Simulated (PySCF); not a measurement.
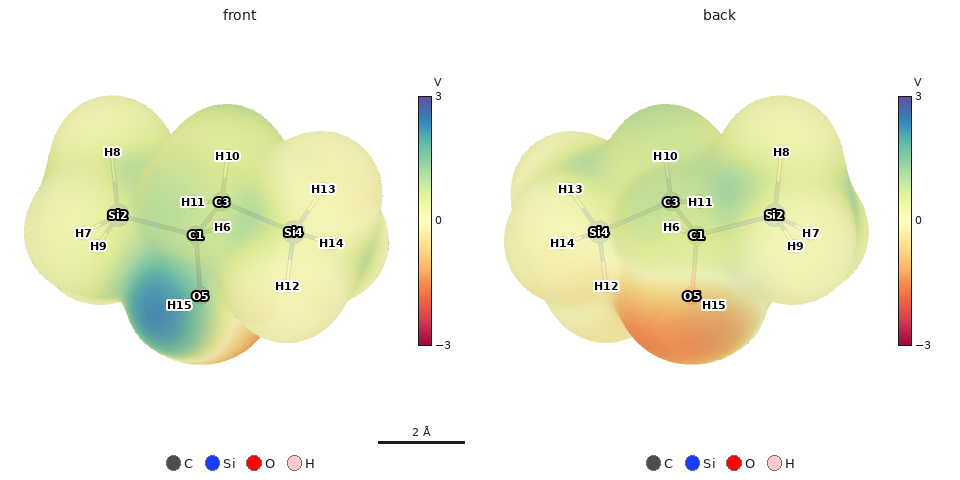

The picture shows: C₂H₁₀OSi₂. The electrostatic potential painted on the density surface at 0.002 e/bohr³, seen from the front and from behind; the colour scale runs from red (negative) to blue (positive).

Geometry: PBE0-D3(BJ)/def2-SVP.

Level of theory: PBE0/pcSseg-1, SCF density, gas phase, non-relativistic (PySCF).

```xyz
15

C    -0.4829    0.5253   -0.1477
Si   -2.2627    0.0726    0.3783
C     0.5983   -0.2629    0.5894
Si    2.3150   -0.0052   -0.1790
O    -0.3532    0.4071   -1.5579
H    -0.3313    1.5986    0.0609
H    -2.5030   -1.3444   -0.0469
H    -2.4366    0.1677    1.8615
H    -3.2579    0.9555   -0.2983
H     0.6329    0.0306    1.6523
H     0.3792   -1.3473    0.5825
H     2.4740   -0.7667   -1.4536
H     3.3536   -0.5020    0.7795
H     2.5506    1.4478   -0.4329
H    -0.4508   -0.5242   -1.7901
```

### Describe the electrostatic potential map.

The most negative region (about −1.5 V) lies over O5, the most positive (about +2.3 V) over H15. O5 is a likely acceptor of a hydrogen bond.

### How polar is the molecule by this calculation?

Its dipole moment is 1.44 D.

Run time: the PBE0/pcSseg-1 NMR shielding run behind this (15 atoms in its input) took 23 s of wall time on one thread of Arm Neoverse V1, with a peak memory of 0.85 GiB. The host was shared with other jobs, which can slow a run.
